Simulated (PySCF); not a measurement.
```
atom    x (Å)    y (Å)    z (Å)
   C  -1.2094   0.8222   1.7719
   C  -0.8557   0.2846   0.6169
   C  -1.5319  -0.8562  -0.1171
   C  -0.5633  -0.9554  -1.2863
   O  -0.5772  -1.7224  -2.2095
  Si   0.5217   0.5389  -0.6711
   C   2.3137   0.0989  -0.1387
   F   2.9092   1.2008   0.4424
   H  -0.6540   1.6341   2.2100
   H  -2.0666   0.4746   2.3297
   H  -1.5949  -1.7828   0.4553
   H  -2.5395  -0.6144  -0.4592
   H   0.5425   1.7643  -1.4651
   H   2.9427  -0.1764  -0.9894
   H   2.3584  -0.7028   0.6034
```

Geometry: GFN2-xTB.

Theory: PBE0/pcSseg-1, SCF density, gas phase, non-relativistic in PySCF 2.14.0.

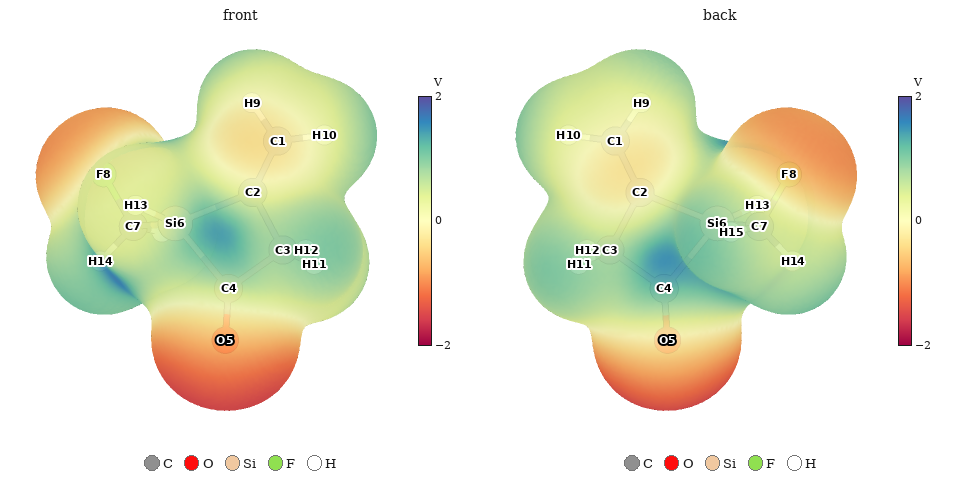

C$_{5}$H$_{7}$FOSi. The electrostatic potential painted on the density surface at 0.002 e/bohr³, seen from the front and from behind; the colour scale runs from red (negative) to blue (positive).

### Which sites attract a positive test charge, and which a negative one?

A positive charge is drawn to the negative regions and a negative charge to the positive ones. The most negative region (about −1.5 V, or −35 kcal/mol for a unit charge) lies over O5, the most positive (about +1.5 V, or +35 kcal/mol for a unit charge) over Si6. O5 is a likely acceptor of a hydrogen bond.

### How polar is the molecule by this calculation?

Its dipole moment is 1.77 D.

The PBE0/pcSseg-1 NMR shielding run behind this (15 atoms in its input) took 55 s of wall time on one thread of Intel Xeon at 2.7 GHz, with a peak memory of 0.81 GiB. The host was shared with other jobs.
